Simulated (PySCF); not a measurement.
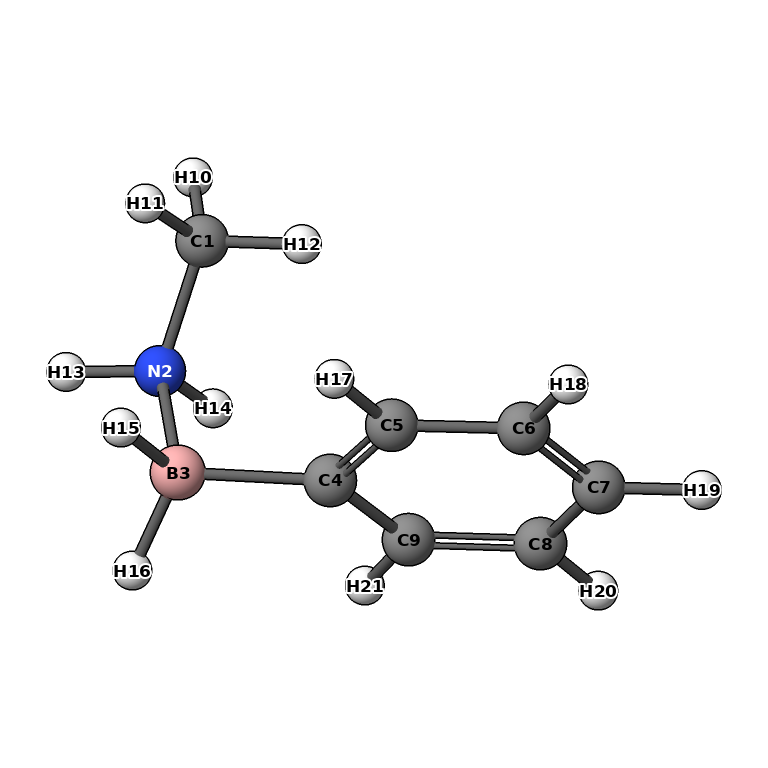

The questions are on isotropic NMR shieldings of the C atoms. The geometry was computed by an optimisation with GFN2-xTB. No frequency run is at hand to confirm it as a minimum. Level of theory: GIAO PBE0/pcSseg-1 NMR shielding, non-relativistic, gas phase (PySCF 2.14.0).

### Which C atom is the most shielded (lowest chemical shift)?

C1 (155.5 ppm).

### Which C atom is the least shielded (highest chemical shift)?

C4 (30.1 ppm).

### How wide is the range of C shifts?

125.4 ppm.

Give the isotropic NMR shieldings of the C atoms atom by atom.

```json
{"atom": "C1", "σ (ppm)": "155.5"}
{"atom": "C4", "σ (ppm)": "30.1"}
{"atom": "C5", "σ (ppm)": "43.2"}
{"atom": "C6", "σ (ppm)": "54.1"}
{"atom": "C7", "σ (ppm)": "55.7"}
{"atom": "C8", "σ (ppm)": "53.4"}
{"atom": "C9", "σ (ppm)": "49.0"}
```

The geometry is semi-empirical. Around B such bond lengths and angles can be off by a tenth of an ångström or more and by several degrees, and values that hang on the shape move with them.

Cost: the PBE0/pcSseg-1 NMR shielding run behind this (21 atoms in its input) took 72 s on one thread of AMD EPYC 7R43, with a peak memory of 0.98 GiB. The host was shared with other jobs.
